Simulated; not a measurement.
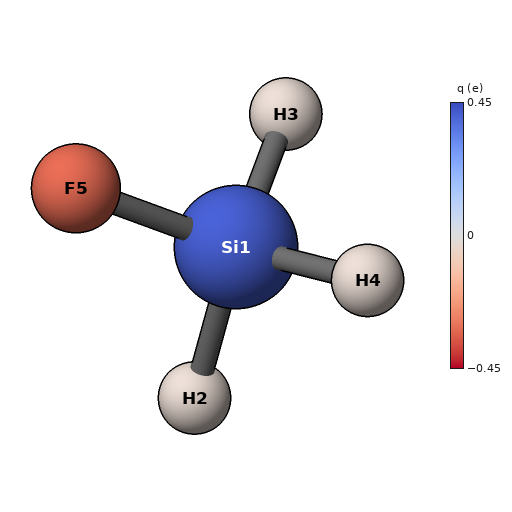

Atoms are coloured by their Mulliken charges. Computed geometry: PBE0-D4/def2-TZVP optimisation. Level of theory: RKS PBE0-D4/def2-TZVP.

List the Mulliken charges.

| atom | value (e) |
| --- | --- |
| Si1 | 0.41 |
| H2 | −0.03 |
| H3 | −0.03 |
| H4 | −0.03 |
| F5 | −0.32 |

Mulliken values depend strongly on the basis set and can even reverse the polarity of a bond.

The PBE0-D4/def2-TZVP vibrational analysis behind this (5 atoms in its input) took 13 s (wall time) on 4 threads of AMD EPYC 7R43. The host was shared with other jobs. The program was a development build.
